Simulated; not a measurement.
Geometry relaxation of AlNH$_{3}$ClF$_{2}$

- system: AlNH$_{3}$ClF$_{2}$
- method: RKS PBE0-D4/def2-SVP

The input holds or restrains some coordinates. It belongs to a series of runs on one base structure; here: pulled along the bonds that form and break, towards end B.

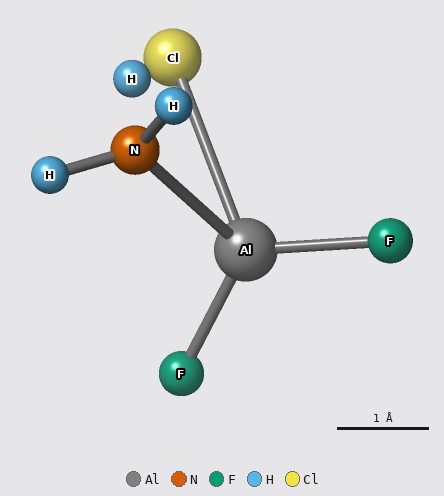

Fig. 1: The structure as given in the input (ball-and-stick view, seen at a tilt). Sticks mark near contacts. Bond lengths as drawn: Al–Cl 2.60 Å, Al–F 1.64 Å, Al–N 2.24 Å and H–N 1.01 Å.

The input
```yaml
crystal:
  periodic: [false, false, false]
  atoms:
    - { symbol: Al, position_ang: [-1.0863, -0.2177, -0.4044] }
    - { symbol: "N", position_ang: [1.0353, 0.4486, -0.1592] }
    - { symbol: F, position_ang: [-1.2652, -1.4176, -1.5068] }
    - { symbol: F, position_ang: [-2.1299, 1.0437, -0.2788] }
    - { symbol: H, position_ang: [0.7637, -0.1633, 0.9959] }
    - { symbol: Cl, position_ang: [-0.3913, -1.0825, 1.9482] }
    - { symbol: H, position_ang: [1.8054, -0.0278, -0.6087] }
    - { symbol: H, position_ang: [1.2682, 1.4166, 0.0139] }
basis:
  gaussian: { orbitals: def2-SVP }
hamiltonian:
  xc: pbe0
  dispersion: d4
relax:
  f_tol: 0.15
  max_steps: 25
  restrain:
    - { distance: [0, 5], at: 2.23, k: 30.0 }
    - { distance: [4, 1], at: 1.02, k: 30.0 }
    - { distance: [0, 1], at: 3.22, k: 30.0 }
    - { distance: [4, 5], at: 2.63, k: 30.0 }
```

Run on 2 threads of Arm Neoverse N1, 16 GiB of memory available, shared host.

Launch command:
```bash
dft run input.yaml --threads 2 --pin off --max-ram 3072MiB --backend cpu --events-out ev --progress --plain --runs-dir out
```

Log
```
The last accepted step is kept in [file] (removed where the run ends without a failure and the disk answers)
Engine: dft, aarch64-unknown-linux-gnu
Functional definition: PBE0
  parameter a = 0.25
  parameter kappa = 0.804
  parameter beta = 0.06672455060314922
  exchange = (1 - a)*pbe_x(kappa = kappa, mu = beta*pi^2/3) + a*exact_x
  correlation = pbe_c(beta = beta)
935 factors; integrals over basis functions are off by at most 3.1e-4 eV
mean field evaluation 1: about -26065.2227 eV, gradient 6.2e1 eV
mean field evaluation 2: about -26056.3106 eV, gradient 9.3e1 eV
mean field evaluation 4: about -26072.0753 eV, gradient 2.3e0 eV
mean field evaluation 8: about -26072.1082 eV, gradient 2.0e-1 eV
mean field evaluation 16: about -26072.1083 eV, gradient 1.8e-5 eV
mean field -26072.10826516 eV, -958.1323064348 hartree, gradient 1.8e-5 eV, S^2 0.000000; 0 other end points of the search recorded, 0 dependent functions left out
the calculation of the forces begins
reference -26072.10829461 eV, -958.1323075171 hartree; 29, 29 occupied and 64, 64 virtual orbitals, 935 factors
relax step   1: F+E_penalty+E_count = -26072.23818368 eV  Δ(F+E_penalty+E_count) = +0.000e0 eV  max|allowed force component| = 3.046e0 eV/Å  E_restraint = 29.48282663 eV  max|allowed force component, restraints' pulls added| = 2.483e1 eV/Å  Δτ_max = 0.0000 Å  (27 SCF iters, accepted)
  distance Al 0 - Cl 5 = 2.6011 Å
  distance H 4 - N 1 = 1.3351 Å
  distance Al 0 - N 1 = 2.2372 Å
  distance H 4 - Cl 5 = 1.7567 Å
these checks for a lower state are left out or cut short: starts, cluster_reference, orbital_swaps, neighbouring_geometries, increment
935 factors; integrals over basis functions are off by at most 3.7e-4 eV
mean field -26072.36686637 eV, -958.1418098539 hartree, gradient 1.2e-5 eV, S^2 0.000000; 0 other end points of the search recorded, 0 dependent functions left out
[... from here on the field's lines of each further geometry are left out, up to the last ...]
relax step   2: F+E_penalty+E_count = -26072.49608514 eV  Δ(F+E_penalty+E_count) = -2.579e-1 eV  max|allowed force component| = 4.481e0 eV/Å  E_restraint = 13.60019450 eV  max|allowed force component, restraints' pulls added| = 1.530e1 eV/Å  Δτ_max = 0.1949 Å  (29 SCF iters, accepted)
relax step   3: F+E_penalty+E_count = -26072.59062769 eV  Δ(F+E_penalty+E_count) = -9.454e-2 eV  max|allowed force component| = 2.984e0 eV/Å  E_restraint = 4.22673088 eV  max|allowed force component, restraints' pulls added| = 9.332e0 eV/Å  Δτ_max = 0.1949 Å  (29 SCF iters, accepted)
relax step   4: F+E_penalty+E_count = -26072.56304869 eV  Δ(F+E_penalty+E_count) = +2.758e-2 eV  max|allowed force component| = 1.873e0 eV/Å  E_restraint = 0.25639501 eV  max|allowed force component, restraints' pulls added| = 1.850e0 eV/Å  Δτ_max = 0.1974 Å  (29 SCF iters, accepted)
relax step   5: F+E_penalty+E_count = -26072.58953305 eV  Δ(F+E_penalty+E_count) = -2.648e-2 eV  max|allowed force component| = 2.733e0 eV/Å  E_restraint = 0.08559141 eV  max|allowed force component, restraints' pulls added| = 1.713e0 eV/Å  Δτ_max = 0.1948 Å  (27 SCF iters, accepted)
relax step   6: F+E_penalty+E_count = -26072.82813613 eV  Δ(F+E_penalty+E_count) = -2.386e-1 eV  max|allowed force component| = 1.967e0 eV/Å  E_restraint = 0.05447505 eV  max|allowed force component, restraints' pulls added| = 7.714e-1 eV/Å  Δτ_max = 0.2000 Å  (28 SCF iters, accepted)
relax step   7: F+E_penalty+E_count = -26072.80186829 eV  Δ(F+E_penalty+E_count) = +2.627e-2 eV  max|allowed force component| = 1.325e0 eV/Å  E_restraint = 0.04135025 eV  max|allowed force component, restraints' pulls added| = 9.390e-1 eV/Å  Δτ_max = 0.1574 Å  (27 SCF iters, rejected (line search))
relax step   8: F+E_penalty+E_count = -26072.84033116 eV  Δ(F+E_penalty+E_count) = -1.220e-2 eV  max|allowed force component| = 1.350e0 eV/Å  E_restraint = 0.04462112 eV  max|allowed force component, restraints' pulls added| = 6.302e-1 eV/Å  Δτ_max = 0.0767 Å  (28 SCF iters, accepted)
the calculation of the forces begins
reference -26072.72239857 eV, -958.1548754215 hartree; 29, 29 occupied and 64, 64 virtual orbitals, 935 factors
relax step   9: F+E_penalty+E_count = -26072.84844559 eV  Δ(F+E_penalty+E_count) = -8.114e-3 eV  max|allowed force component| = 1.300e0 eV/Å  E_restraint = 0.04350453 eV  max|allowed force component, restraints' pulls added| = 1.906e-2 eV/Å  Δτ_max = 0.0461 Å  (28 SCF iters, accepted)
```

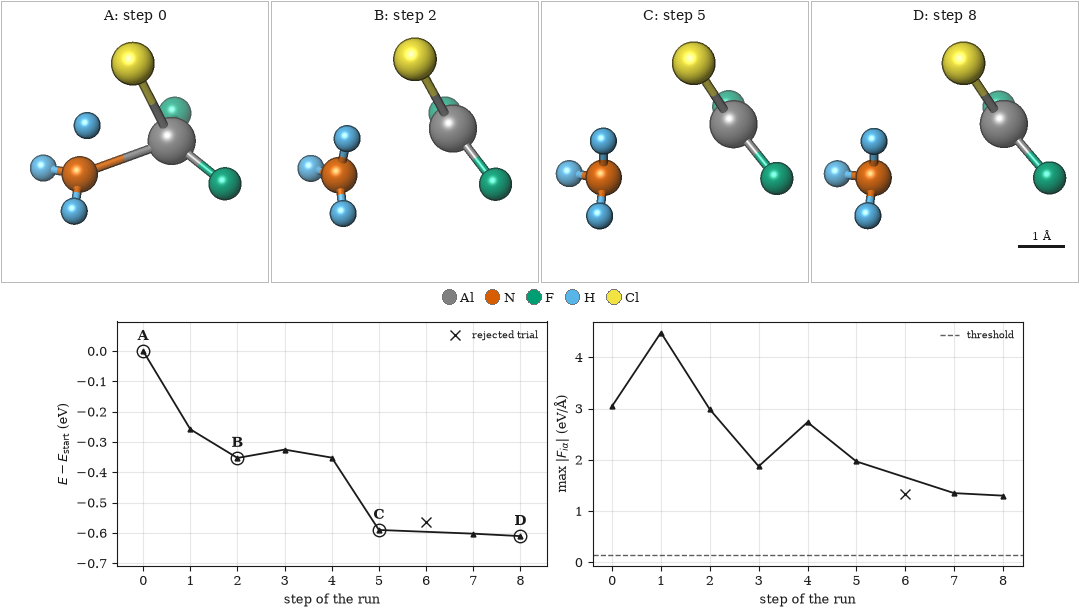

Fig. 2: Frames of the restrained relaxation (ball-and-stick view, seen at a tilt) above the curves, on which the letters mark them (the first geometry is step 0 here and step 1 in the log).

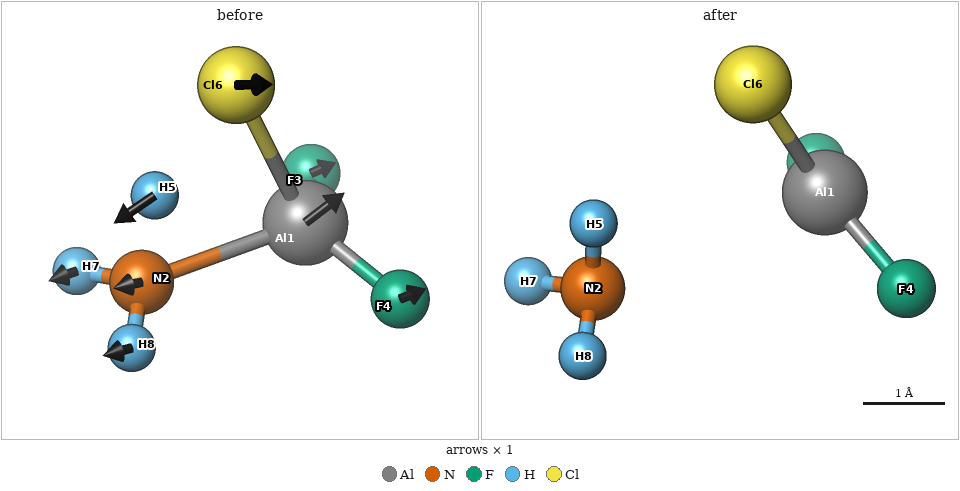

Fig. 3: Before (left) and after (right) the restrained relaxation, at one scale (ball-and-stick view, seen at a tilt). The black arrows give the displacements, at true length. The largest moves after the best rigid fit, 0.62 Å, are those of Al1 and H5. Largest moves by element: H 0.62 Å, Al 0.62 Å, Cl 0.52 Å, N 0.39 Å, F 0.36 Å. Distances before and after: Al1–N2 2.237 → 3.192 Å, Al1–Cl6 2.601 → 2.185 Å, N2–H5 1.335 → 1.021 Å, Al1–F3 1.639 → 1.648 Å. New bonds form: N2–H5 (1.34 → 1.02 Å). Bonds break: Al1–N2 (2.24 → 3.19 Å). Among the angles that change: F4–Al1–Cl6 110.9° → 119.3°, F3–Al1–Cl6 113.2° → 119.3°, F3–Al1–F4 123.0° → 120.3°. Over 8 geometry steps the energy falls by 0.610 eV. The largest force component goes from 3 to 1.3 eV/Å. The line search rejected the trial step at point 6 (counted from 0) and went back. (Atoms are counted from 1 in the order of the input.)

```
  distance Al 0 - Cl 5 = 2.1845 Å
  distance H 4 - N 1 = 1.0207 Å
  distance Al 0 - N 1 = 3.1919 Å
  distance H 4 - Cl 5 = 2.6367 Å
935 factors; integrals over basis functions are off by at most 5.2e-4 eV
mean field -26072.72236618 eV, -958.1548742312 hartree, gradient 1.8e-5 eV, S^2 0.000000; 1 other end points of the search recorded, 0 dependent functions left out
the calculation of the forces begins
reference -26072.72239857 eV, -958.1548754215 hartree; 29, 29 occupied and 64, 64 virtual orbitals, 935 factors
Total energy: -26072.84847798 eV, -958.1595087542 hartree
Atom 0 at    -1.616304    -0.491494    -0.210169 Å, force     1.300473    -0.145567     1.234469 eV/Å
Atom 1 at     1.400452     0.542066    -0.070980 Å, force    -0.784686    -0.257418    -0.072585 eV/Å
Atom 2 at    -1.599217    -1.538090    -1.482879 Å, force     0.003809    -0.011298    -0.003977 eV/Å
Atom 3 at    -2.477905     0.910128    -0.299257 Å, force    -0.005528     0.017810     0.007987 eV/Å
Atom 4 at     1.320450     0.098461     0.844848 Å, force     0.160100     0.088793    -0.039336 eV/Å
Atom 5 at    -0.832964    -1.145047     1.721520 Å, force    -0.649594     0.321362    -1.139108 eV/Å
Atom 6 at     2.170022     0.101695    -0.570051 Å, force    -0.019056    -0.003884    -0.002268 eV/Å
Atom 7 at     1.635365     1.522281     0.067067 Å, force    -0.005518    -0.009797     0.014819 eV/Å
Dipole moment:     0.586064     0.183218     0.080110 e Å
```

Trajectory as extended XYZ (Å, eV, eV/Å), 9 frames, from step=1 to step=9
```
8
Properties=species:S:1:pos:R:3:forces:R:3 step=1 energy=-26072.23818
Al   -1.0863   -0.2177   -0.4044    2.7085   0.1335   2.0463
N     1.0353    0.4486   -0.1592   -3.0464  -2.2633   2.5918
F    -1.2652   -1.4176   -1.5068    0.0137  -0.2734  -0.2260
F    -2.1299    1.0437   -0.2788   -0.1463   0.2308   0.0130
H     0.7637   -0.1633    0.9959    0.8516   1.3694  -2.4457
Cl   -0.3913   -1.0825    1.9482   -0.5859   0.5817  -1.6889
H     1.8054   -0.0278   -0.6087    0.1939  -0.1637  -0.2691
H     1.2682    1.4166    0.0139    0.0109   0.3849  -0.0214
8
Properties=species:S:1:pos:R:3:forces:R:3 step=2 energy=-26072.49608
Al   -1.2210   -0.3081   -0.3180    2.4853  -0.1942   2.5266
N     1.1606    0.4686   -0.0996   -4.4811  -2.9133   2.9979
F    -1.2699   -1.4254   -1.5162   -0.0374  -0.2457  -0.2388
F    -2.1399    1.0512   -0.2808   -0.1918   0.2109  -0.0251
H     0.8827   -0.0617    0.8796    1.4095   1.5751  -2.4398
Cl   -0.5289   -1.1333    1.9406   -0.9218   0.6662  -2.1514
H     1.8315   -0.0305   -0.6195    1.2338  -0.5137  -0.7596
H     1.2848    1.4392    0.0141    0.5037   1.4147   0.0901
8
Properties=species:S:1:pos:R:3:forces:R:3 step=3 energy=-26072.59063
Al   -1.3650   -0.4038   -0.2279    2.1587  -0.1308   2.1263
N     1.2736    0.4907   -0.0524   -2.9836  -1.1372   0.0497
F    -1.2692   -1.4285   -1.5192   -0.1506  -0.0265   0.1158
F    -2.1415    1.0546   -0.2810   -0.0969  -0.1902   0.0145
H     1.0167    0.0295    0.7949    0.3415  -0.3151   0.9937
Cl   -0.6710   -1.1734    1.9083   -0.9974   0.6622  -2.2071
H     1.8587   -0.0387   -0.6365    1.1851  -0.3071  -0.9170
H     1.2975    1.4696    0.0139    0.5433   1.4447  -0.1758
8
Properties=species:S:1:pos:R:3:forces:R:3 step=4 energy=-26072.56305
Al   -1.5165   -0.4983   -0.1439    1.8045   0.3311   0.8399
N     1.3997    0.5328   -0.0403   -1.8732  -0.8669   0.4908
F    -1.2816   -1.4344   -1.5039   -0.3339   0.1731   0.5521
F    -2.1515    1.0394   -0.2726   -0.0458  -0.6685   0.1040
H     1.1592    0.0722    0.8245    0.3432   0.0079   0.2426
Cl   -0.8515   -1.2138    1.8464   -0.7777   0.4087  -1.5010
H     1.9115   -0.0299   -0.6915    0.4232   0.3697  -0.3376
H     1.3306    1.5320   -0.0187    0.4597   0.2450  -0.3907
8
Properties=species:S:1:pos:R:3:forces:R:3 step=5 energy=-26072.58953
Al   -1.5290   -0.4707   -0.1982    2.0412  -0.6553   2.7328
N     1.4803    0.5438    0.0003   -1.8479  -1.0644   0.4799
F    -1.4671   -1.4508   -1.4599    0.0878  -1.1840  -1.4693
F    -2.3053    0.9219   -0.2941   -0.9539   1.7131  -0.0983
H     1.2954    0.0875    0.8908    0.3640   0.2158  -0.2038
Cl   -0.8833   -1.1848    1.7530   -0.4936   0.3224  -1.0565
H     1.9914    0.0139   -0.6780    0.4239   0.1724  -0.2168
H     1.4174    1.5392   -0.0139    0.3784   0.4800  -0.1679
8
Properties=species:S:1:pos:R:3:forces:R:3 step=6 energy=-26072.82814
Al   -1.6092   -0.4918   -0.2218    1.7858  -0.3352   1.9674
N     1.3988    0.5450   -0.0546   -1.0559  -0.3304   0.0088
F    -1.5952   -1.5387   -1.4628   -0.0127  -0.5398  -0.6772
F    -2.4144    0.9143   -0.3056   -0.4800   0.7714  -0.0721
H     1.3354    0.0970    0.8609    0.1722   0.1069  -0.1146
Cl   -0.8382   -1.1497    1.7114   -0.6424   0.2923  -1.0831
H     2.1249    0.0894   -0.5998    0.0918   0.1482   0.0424
H     1.5977    1.5346    0.0724    0.1412  -0.1134  -0.0716
8
Properties=species:S:1:pos:R:3:forces:R:3 step=7 energy=-26072.80187 accepted=F
Al   -1.6004   -0.4641   -0.2324    0.7854  -0.1224   1.3246
N     1.4145    0.5589   -0.1080   -0.8225  -0.9372  -0.0482
F    -1.6130   -1.5647   -1.4643    0.0730   0.1800   0.0166
F    -2.5654    0.8871   -0.2705    0.3427  -0.2685  -0.0779
H     1.2832    0.0976    0.7926    0.0747  -0.0357   0.0528
Cl   -0.8454   -1.1288    1.7133   -0.5290   0.4089  -1.2089
H     2.2264    0.1201   -0.5339   -0.0179  -0.1641  -0.1824
H     1.6999    1.4938    0.1032    0.0937   0.9390   0.1234
8
Properties=species:S:1:pos:R:3:forces:R:3 step=8 energy=-26072.84033
Al   -1.6236   -0.4957   -0.2095    1.3498  -0.0846   1.2791
N     1.3836    0.5524   -0.0886   -0.6153   0.3315   0.2480
F    -1.5739   -1.5523   -1.4728   -0.0433   0.0106  -0.0181
F    -2.4666    0.9184   -0.2957   -0.0206  -0.0489  -0.0215
H     1.2998    0.0914    0.8197    0.1117   0.0652  -0.0453
Cl   -0.8403   -1.1433    1.7267   -0.6567   0.3232  -1.1591
H     2.1514    0.1029   -0.5773    0.0839  -0.0556  -0.1248
H     1.6697    1.5263    0.0976   -0.2094  -0.5416  -0.1583
8
Properties=species:S:1:pos:R:3:forces:R:3 step=9 energy=-26072.84845
Al   -1.6163   -0.4915   -0.2102    1.3005  -0.1456   1.2345
N     1.4005    0.5421   -0.0710   -0.7847  -0.2574  -0.0726
F    -1.5992   -1.5381   -1.4829    0.0038  -0.0113  -0.0040
F    -2.4779    0.9101   -0.2993   -0.0055   0.0178   0.0080
H     1.3204    0.0985    0.8448    0.1601   0.0888  -0.0393
Cl   -0.8330   -1.1450    1.7215   -0.6496   0.3214  -1.1391
H     2.1700    0.1017   -0.5701   -0.0191  -0.0039  -0.0023
H     1.6354    1.5223    0.0671   -0.0055  -0.0098   0.0148
```

Results in brief

| quantity | value |
| --- | --- |
| outcome | converged under the restraints of the input |
| total energy | −26072.8485 eV |
| mean-field energy | −26072.7224 eV |
| largest force (length of the vector) at the end, held atoms and coordinates included | 1.799 eV/Å |
| wall time | 36 s (CPU time 70 s) |
| peak memory | 0.2 GiB |
